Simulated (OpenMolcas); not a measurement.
# Energy and gradient calculation of CHClFNOSi (part 1 of 2)

CHClFNOSi, computed with CASSCF/ANO-L-VDZP (OpenMolcas 26.06).

The geometry comes from this level: PBE0-D4/def2-TZVP.

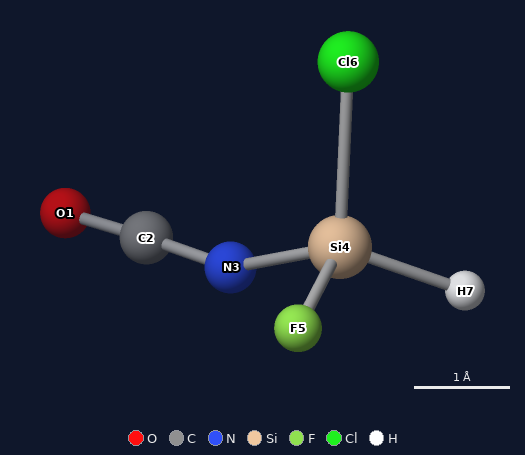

The input geometry (ball-and-stick view, seen at a tilt; atoms are numbered from 1 in the order of the input). Bond lengths as drawn: Cl–Si 2.03 Å, C–N 1.20 Å, C–O 1.16 Å, F–Si 1.58 Å, H–Si 1.47 Å and N–Si 1.69 Å.

**Input**
```
* CHClFNOSi CASSCF
&gateway
coord
7
angstrom
O        0.815200      -2.357500       1.658700
C        0.512200      -1.559700       0.874600
N        0.199300      -0.771000       0.028300
Si      -0.274200       0.722000      -0.596700
F        0.917700       1.292700      -1.464400
Cl      -0.652900       2.033600       0.904000
H       -1.456100       0.571700      -1.450200
basis=ANO-L-VDZP
group=NoSym
ricd
&seward
&rasscf
fileorb=$CurrDir/step2.RasOrb
spin=1
nactel=4 0 0
inactive=29
ras2=4
orblisting=Nothing
orbappear=Compact
&alaska
```

Hardware: 1 thread of Intel Xeon @ 2.50GHz (Skylake/Cascade Lake), 160 GiB of memory available, shared host.

Launch command:
```bash
export MOLCAS_MEM=1860
pymolcas step11.inp > step11.log
```

**What the program printed**
```
--- Start Module: gateway ---

                                              &GATEWAY

                       available to each process: 1.9 GB of memory, 1 thread

++    Symmetry information:
      ---------------------

                    Character Table for C1

                             E
                    a        1  x, y, xy, Rz, z, xz, Ry, yz, Rx, I
--

++    Basis set information:
      ----------------------

      Basis set label: O.ANO-L...3S2P1D.

      Electronic valence basis set:
      ------------------
      Associated Effective Charge   8.000000 au
      Associated Actual Charge      8.000000 au
      Nuclear Model: Point charge

      Shell  nPrim  nBasis  Cartesian Spherical Contaminant
         s      14       3        X
         p       9       2        X
         d       4       1                 X

      Basis set label: C.ANO-L...3S2P1D.

      Electronic valence basis set:
      ------------------
      Associated Effective Charge   6.000000 au
      Associated Actual Charge      6.000000 au
      Nuclear Model: Point charge

      Shell  nPrim  nBasis  Cartesian Spherical Contaminant
         s      14       3        X
         p       9       2        X
         d       4       1                 X

      Basis set label: N.ANO-L...3S2P1D.

      Electronic valence basis set:
      ------------------
      Associated Effective Charge   7.000000 au
      Associated Actual Charge      7.000000 au
      Nuclear Model: Point charge

      Shell  nPrim  nBasis  Cartesian Spherical Contaminant
         s      14       3        X
         p       9       2        X
         d       4       1                 X

      Basis set label: SI.ANO-L...4S3P1D.

      Electronic valence basis set:
      ------------------
      Associated Effective Charge  14.000000 au
      Associated Actual Charge     14.000000 au
      Nuclear Model: Point charge

      Shell  nPrim  nBasis  Cartesian Spherical Contaminant
         s      17       4        X
         p      12       3        X
         d       5       1                 X

      Basis set label: F.ANO-L...3S2P1D.

      Electronic valence basis set:
      ------------------
      Associated Effective Charge   9.000000 au
      Associated Actual Charge      9.000000 au
      Nuclear Model: Point charge

      Shell  nPrim  nBasis  Cartesian Spherical Contaminant
         s      14       3        X
         p       9       2        X
         d       4       1                 X

      Basis set label: CL.ANO-L...4S3P1D.

      Electronic valence basis set:
      ------------------
      Associated Effective Charge  17.000000 au
      Associated Actual Charge     17.000000 au
      Nuclear Model: Point charge

      Shell  nPrim  nBasis  Cartesian Spherical Contaminant
         s      17       4        X
         p      12       3        X
         d       5       1                 X

      Basis set label: H.ANO-L...2S1P.

      Electronic valence basis set:
      ------------------
      Associated Effective Charge   1.000000 au
      Associated Actual Charge      1.000000 au
      Nuclear Model: Point charge

      Shell  nPrim  nBasis  Cartesian Spherical Contaminant
         s       8       2        X
         p       4       1        X
--

++    Molecular structure info:
      -------------------------

                    ************************************************
                    **** Cartesian Coordinates / bohr, angstrom ****
                    ************************************************

     Center  Label                x              y              z                     x              y              z
        1      O1               1.540505      -4.455029       3.134489              0.815200      -2.357500       1.658700
        2      C2               0.967918      -2.947406       1.652754              0.512200      -1.559700       0.874600
        3      N3               0.376622      -1.456979       0.053479              0.199300      -0.771000       0.028300
        4      SI4             -0.518163       1.364382      -1.127600             -0.274200       0.722000      -0.596700
        5      F5               1.734202       2.442849      -2.767315              0.917700       1.292700      -1.464400
        6      CL6             -1.233802       3.842947       1.708312             -0.652900       2.033600       0.904000
        7      H7              -2.751630       1.080356      -2.740481             -1.456100       0.571700      -1.450200

                    ***************************************
                    *    InterNuclear Distances / bohr    *
                    ***************************************

               1 O1            2 C2            3 N3            4 SI4           5 F5            6 CL6
    1 O1       0.000000
    2 C2       2.190050        0.000000
    3 N3       4.453712        2.264660        0.000000
    4 SI4      7.501271        5.341378        3.186796        0.000000
    5 F5       9.080172        7.012778        5.000856        2.987458        0.000000
    6 CL6      8.864940        7.138596        5.781103        3.833774        5.549825        0.000000
    7 H7       9.142111        7.025555        4.902066        2.769555        4.688261        5.452290

               7 H7
    7 H7       0.000000

                    *******************************************
                    *    InterNuclear Distances / angstrom    *
                    *******************************************

               1 O1            2 C2            3 N3            4 SI4           5 F5            6 CL6
    1 O1       0.000000
    2 C2       1.158925        0.000000
    3 N3       2.356803        1.198406        0.000000
    4 SI4      3.969501        2.826536        1.686380        0.000000
    5 F5       4.805020        3.711002        2.646339        1.580894        0.000000
    6 CL6      4.691124        3.777582        3.059228        2.028746        2.936841        0.000000
    7 H7       4.837797        3.717764        2.594061        1.465585        2.480921        2.885228

               7 H7
    7 H7       0.000000

                    **************************************
                    *    Valence Bond Angles / degree    *
                    **************************************
                          Atom centers                 Phi
                      1 O1       2 C2       3 N3       177.57
                      5 F5       4 SI4      7 H7       108.99
--

            Nuclear Potential Energy            337.96176144 au

--- Stop Module: gateway /rc=_RC_ALL_IS_WELL_ ---
--- Module gateway spent 2 seconds ---

--- Start Module: seward ---

                                              &SEWARD

                       available to each process: 1.9 GB of memory, 1 thread

               SEWARD will generate:
                  Multipole Moment integrals up to order  2
                  Kinetic Energy integrals
                  Nuclear Attraction integrals (point charge)
                  One-Electron Hamiltonian integrals
                  Velocity integrals
                  Orbital angular momentum around (  0.1125   0.7445   0.3487 )
                  Velocity quadrupole around (  0.1125   0.7445   0.3487 )
                  RI decomposed two-electron repulsion integrals stored Cholesky style
                   - acCD auxiliary basis
                   - CD Threshold:   1.00E-04

                   Integrals are discarded if absolute value <: 1.00E-14
                   Integral cutoff threshold is set to       <: 1.00E-16

            Nuclear Potential Energy            337.96176144 au

      Basis set specifications :
      Symmetry species         a
      Basis functions           97

--- Stop Module: seward /rc=_RC_ALL_IS_WELL_ ---
--- Module seward spent 3 seconds ---

--- Start Module: rasscf ---

                                              &RASSCF

                       available to each process: 1.9 GB of memory, 1 thread

      Header of the ONEINT file:
      --------------------------

      OrdInt status: non-squared

      Cartesian coordinates in angstrom:
      -----------------------------------------------------
      No.  Label        X            Y            Z
      -----------------------------------------------------
       1   O1         0.81520000  -2.35750000   1.65870000
       2   C2         0.51220000  -1.55970000   0.87460000
       3   N3         0.19930000  -0.77100000   0.02830000
       4   SI4       -0.27420000   0.72200000  -0.59670000
       5   F5         0.91770000   1.29270000  -1.46440000
       6   CL6       -0.65290000   2.03360000   0.90400000
       7   H7        -1.45610000   0.57170000  -1.45020000
      -----------------------------------------------------
      Nuclear repulsion energy =  337.96176144

++    Wave function specifications:
      -----------------------------

      Number of closed shell electrons          58
      Number of electrons in active shells       4
      Max number of holes in RAS1 space          0
      Max nr of electrons in RAS3 space          0
      Number of inactive orbitals               29
      Number of active orbitals                  4
      Number of secondary orbitals              64
      Spin quantum number                      0.0
      State symmetry                             1
--

++    Orbital specifications:
      -----------------------

      Symmetry species                           1
                                                 a
      Frozen orbitals                            0
      Inactive orbitals                         29
      Active orbitals                            4
      RAS1 orbitals                              0
      RAS2 orbitals                              4
      RAS3 orbitals                              0
      Secondary orbitals                        64
      Deleted orbitals                           0
      Number of basis functions                 97
--

++    CI expansion specifications:
      ----------------------------

      Number of CSFs                            20
      Number of spin combinations               21
      Number of determinants                    36
      Number of root(s) required                 1
      Root chosen for geometry opt.              1
      CI root used                               1

      highest root included in the CI            1
      max. size of the explicit Hamiltonian     20
--

++    Optimization specifications:
      ----------------------------
```

The OpenMolcas run behind this (7 atoms in its input) took 22 s of wall time on one thread of Intel Xeon Platinum 8259CL (Skylake/Cascade Lake). The machine was shared with other jobs, which can slow a run.
